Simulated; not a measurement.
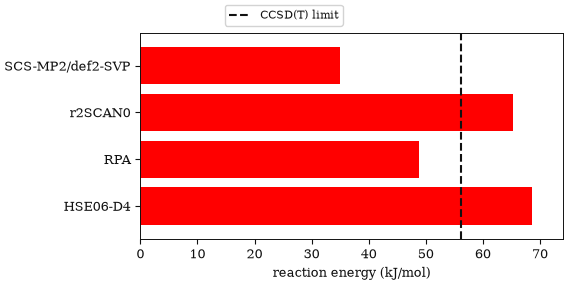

Electronic reaction energy of CH₃F₂InS (C[S][In]([F])[F]) + SiH₄O (O[SiH3]) → InSiH₃OF₂ ([F][In]([F])[O][SiH3]) + CH₄S (CS) (SMILES in brackets) at several levels (functionals in def2-TZVPP unless a basis is named), isolated molecules at PBE0-D4 triple-zeta geometries, minima by their frequencies, no zero-point or thermal terms. The line is frozen-core CCSD(T) at the basis limit (MP2 extrapolated from triple and quadruple zeta, plus CCSD(T) less MP2 in a smaller set). RPA holds a correlation term that converges slowly with the basis, so part of the distance to the limit is basis error. No dispersion term is added to r2SCAN0. The distance of SCS-MP2/def2-SVP to the limit includes basis error. Core potentials past Kr.

> What range do the values span, the line included?

From 34.9 kJ/mol (SCS-MP2/def2-SVP) to 68.6 kJ/mol (HSE06-D4).

> Which level comes closest to the line (CCSD(T) limit), and which misses most?

Closest RPA (48.7 kJ/mol), against 56.1 kJ/mol; farthest SCS-MP2/def2-SVP (34.9 kJ/mol).

Known limits of this run: outer-core shells are correlated without core-valence functions, which makes the correlated values less sure; spin-orbit coupling is left out, and with In it can shift these values; one conformer of each flexible molecule.
